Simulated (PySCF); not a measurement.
**Run report: C₂H₇BF₂Si, core-level calculation**

- system: C₂H₇BF₂Si
- method: delta-SCF UKS SCAN, pcX-2 on the ionised atom, pcseg-1 elsewhere, non-relativistic (PySCF 2.14.0)

It belongs to a series of runs on one base structure; here: no relativity.

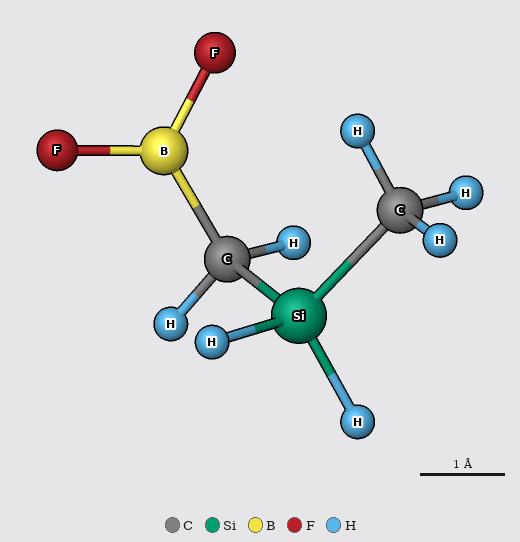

**Figure 1.** The structure as given in the input (ball-and-stick view, seen at a tilt).

Input file
```
{"job": {"kind": "xps", "x2c": false}, "charge": 0, "multiplicity": 1}
C     -1.729010     0.489596    -0.054949
Si    -0.538452    -0.937155    -0.316133
C      1.205828    -0.442093     0.246194
B      1.689298     0.780664    -0.565517
F      2.402246     0.662007    -1.674499
F      1.358813     2.017362    -0.220388
H     -2.738236     0.234456    -0.412054
H     -1.799925     0.747407     1.013233
H     -1.389960     1.387431    -0.594388
H     -0.972916    -2.138749     0.461740
H     -0.489969    -1.311698    -1.764083
H      1.132536    -0.196612     1.317645
H      1.869844    -1.308971     0.111046
```

The first line tells a small driver script what to run in PySCF; the rest is the geometry in Å.

Hardware: 1 CPU thread, shared host.

Run as:
```bash
OMP_NUM_THREADS=1 python <driver script> task.json out
```

Output
```
ground state, core basis on atom 0 (C), 154 functions
  cycle   1  E = -594.33894734  |g| = 7.42e-01
  cycle   2  E = -594.22595037  |g| = 1.07e+00
  cycle   3  E = -594.44979904  |g| = 1.06e-01
  cycle   4  E = -594.45179849  |g| = 3.61e-02
  cycle   5  E = -594.45209189  |g| = 7.51e-03
  cycle   6  E = -594.45211163  |g| = 2.34e-03
  cycle   7  E = -594.45211014  |g| = 8.67e-04
  cycle   8  E = -594.45211202  |g| = 2.42e-04
  E(ground) = -594.47955107 Eh
hole in C 1s of atom 0
  cycle   1  E = -583.21936335  |g| = 1.50e+00
  cycle   2  E = -582.71112073  |g| = 1.70e+00
[... 9 cycles left out ...]
  E(ion) = -583.81108376 Eh   <S^2> = 0.7670   hole on atom = 1.000   binding energy = 290.304 eV
ground state, core basis on atom 1 (Si), 165 functions
[... 5 cycles left out ...]
  E(ground) = -594.47759855 Eh
hole in Si 1s of atom 1
[... 10 cycles left out ...]
  E(ion) = -526.77828842 Eh   <S^2> = 0.7523   hole on atom = 1.000   binding energy = 1842.192 eV
hole in Si 2p of atom 1
[... 9 cycles left out ...]
  E(ion) = -590.54554712 Eh   <S^2> = 0.7522   hole on atom = 1.002   binding energy = 106.997 eV
  2p3/2 = 106.803 eV   2p1/2 = 107.420 eV
ground state, core basis on atom 2 (C), 154 functions
[... 6 cycles left out ...]
  E(ground) = -594.48025055 Eh
hole in C 1s of atom 2
[... 11 cycles left out ...]
  E(ion) = -583.81448017 Eh   <S^2> = 0.7665   hole on atom = 1.000   binding energy = 290.230 eV
ground state, core basis on atom 3 (B), 154 functions
[... 6 cycles left out ...]
  E(ground) = -594.48370252 Eh
hole in B 1s of atom 3
[... 12 cycles left out ...]
  E(ion) = -587.16414511 Eh   <S^2> = 0.7854   hole on atom = 1.000   binding energy = 199.175 eV
ground state, core basis on atom 4 (F), 154 functions
[... 5 cycles left out ...]
  cycle   6  E = -594.49257854  |g| = 2.46e-04
  E(ground) = -594.52268954 Eh
hole in F 1s of atom 4
  cycle   1  E = -568.15320276  |g| = 2.57e+00
  cycle   2  E = -568.11965040  |g| = 2.10e+00
  cycle   3  E = -568.97488503  |g| = 4.01e-01
  cycle   4  E = -568.98532887  |g| = 3.53e-01
  cycle   5  E = -569.02869195  |g| = 4.72e-02
  cycle   6  E = -569.02909407  |g| = 3.05e-02
  cycle   7  E = -569.02960182  |g| = 3.02e-03
  cycle   8  E = -569.02960412  |g| = 1.54e-03
  cycle   9  E = -569.02960471  |g| = 4.95e-04
  E(ion) = -569.06732742 Eh   <S^2> = 0.7564   hole on atom = 1.000   binding energy = 692.676 eV
```

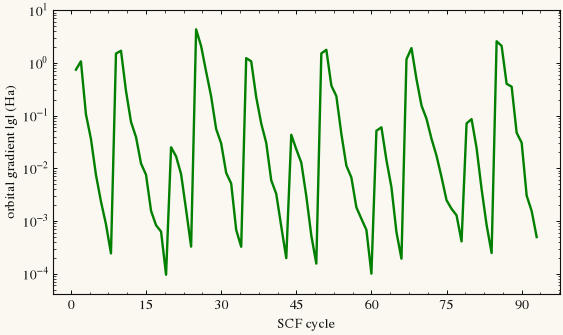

**Figure 2.** Convergence of the self-consistent field: orbital gradient |g| against the SCF cycle. All cycles printed in the log are drawn one after another.

Summary

```json
{"quantity": "outcome", "value": "converged"}
{"quantity": "wall time", "value": "39 s"}
{"quantity": "peak memory", "value": "0.57 GiB"}
```

Hardware: one thread of Arm Neoverse V2. The machine was shared with other jobs.
